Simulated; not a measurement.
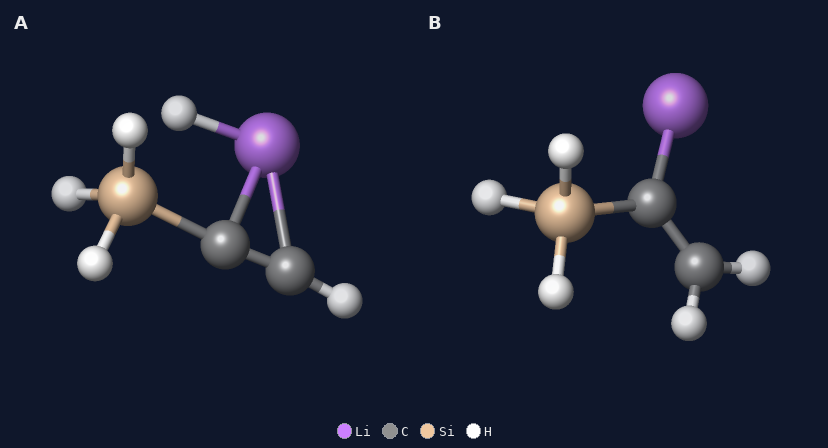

2 stationary structures of one formula. Geometries: PBE0-D4/def2-TZVP. Electronic energies: RHF-CCSD(T) (frozen core)/def2-TZVPP, without zero-point energy. No frequency run is at hand to confirm each as a minimum. Each is one conformer, not always the lowest.

Which structure is the most stable?

Answer. B is lowest; A lies 106.0 kJ/mol above it.

Give E(B) − E(A) in kJ/mol at these levels too: RHF-CCSD(T) (frozen core)/def2-TZVPP; B3LYP-D4/def2-TZVPP; r2SCAN-D4/def2-TZVPP; PBE0-D4/def2-TZVP; ωB97M-V/def2-TZVPP; PBE0-D4/def2-TZVPP; PBE-D4/def2-TZVPP.

| level | E(B) − E(A) (kJ/mol) |
| --- | --- |
| RHF-CCSD(T) (frozen core)/def2-TZVPP | −106.0 |
| B3LYP-D4/def2-TZVPP | −105.7 |
| r2SCAN-D4/def2-TZVPP | −106.0 |
| PBE0-D4/def2-TZVP | −115.2 |
| ωB97M-V/def2-TZVPP | −106.4 |
| PBE0-D4/def2-TZVPP | −113.9 |
| PBE-D4/def2-TZVPP | −106.3 |

Run times: 14 timed runs behind this (inputs of 9 atoms) took 2.1 to 48 s of wall time each (median 4.7 s), on 2 threads of Arm Neoverse V1 or Arm Neoverse V2. The hosts were shared, and the program was a development build.
